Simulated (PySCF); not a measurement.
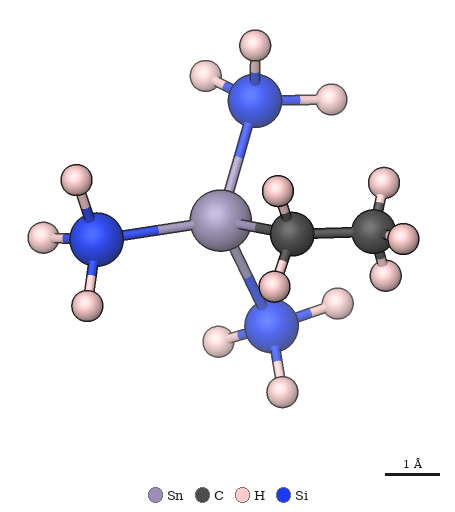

C2H14Si3Sn, before the relaxation. Style: ball-and-stick. Shown at a tilt.

The start comes from GFN2-xTB. Its atoms were then displaced at random by about 0.03 Å.

These are results of PBE0-D3(BJ)/def2-SVP geometry optimisation, gas phase in PySCF 2.14.0, density-fitted response routines, not measurements.

```xyz
20

Sn    0.3711   -0.0949   -0.5179
C     0.2704   -0.0439    1.6851
C    -1.1687    0.0593    2.2519
H     0.9884    0.8060    2.0525
H     0.7563   -0.9606    2.0224
H    -1.0799    0.0756    3.3595
H    -1.5703    0.9786    1.9640
H    -1.6763   -0.7566    1.9450
Si    2.7932   -0.0294   -1.0822
H     3.4332   -1.2865   -0.6713
H     3.4806    1.0663   -0.5058
H     2.9810    0.0559   -2.5655
Si   -1.0402    2.1614   -1.1502
H    -0.5887    3.2555   -0.2573
H    -2.4061    1.9147   -0.9374
H    -0.7311    2.5476   -2.4907
Si   -0.9995   -2.0914   -1.1669
H    -0.5681   -3.2744   -0.4003
H    -0.8816   -2.4376   -2.5782
H    -2.5014   -1.9314   -0.8572
```

> What does the optimiser find from here?

The energy falls by 0.844 eV in 8 geometry steps. H12 moves most after the best rigid fit: 0.30 Å. By element the largest moves are H 0.30 Å, Sn 0.22 Å, C 0.17 Å, Si 0.16 Å. Among the contacts that change: Sn1–Si13 2.735 → 2.573 Å, C3–H8 1.009 → 1.102 Å, Si13–H15 1.404 → 1.497 Å, Sn1–Si9 2.488 → 2.569 Å. Bond angles that change, for instance: Si9–Sn1–Si17 119.6° → 109.1°, H7–C3–H8 115.8° → 107.2°, C2–Sn1–Si13 100.8° → 108.7°.

The structure at the end:

```xyz
20

Sn    0.2878   -0.0258   -0.3265
C     0.2429   -0.0373    1.8498
C    -1.1626    0.0768    2.4193
H     0.8816    0.7957    2.1837
H     0.7350   -0.9674    2.1755
H    -1.1525    0.0729    3.5223
H    -1.6586    1.0092    2.1041
H    -1.8057   -0.7584    2.0981
Si    2.7052   -0.0426   -1.1963
H     3.4097   -1.3020   -0.7992
H     3.4757    1.1181   -0.6487
H     2.7112    0.0488   -2.6894
Si   -0.8935    2.1005   -1.1665
H    -0.4309    3.2917   -0.3866
H    -2.3777    1.9872   -1.0107
H    -0.5848    2.3341   -2.6114
Si   -0.9438   -2.1005   -1.2186
H    -0.4223   -3.3367   -0.5542
H    -0.7408   -2.2377   -2.6943
H    -2.4135   -2.0123   -0.9511
```

After the run, drawn alike:

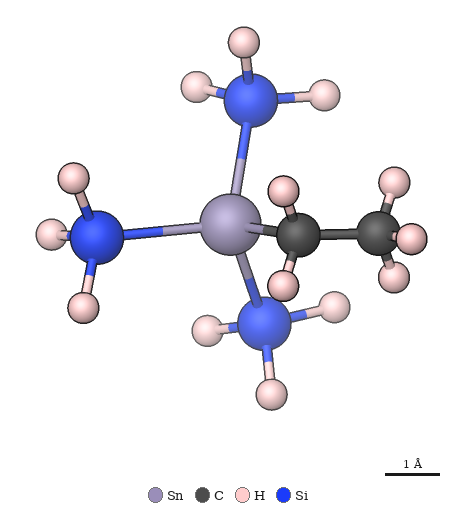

Timing: the PBE0-D3(BJ)/def2-SVP geometry optimisation behind this (20 atoms in its input) took 3.7 min of wall time on one thread of Intel Xeon at 2.7 GHz, with a peak memory of 0.79 GiB. The host was shared with other jobs, which can slow a run.
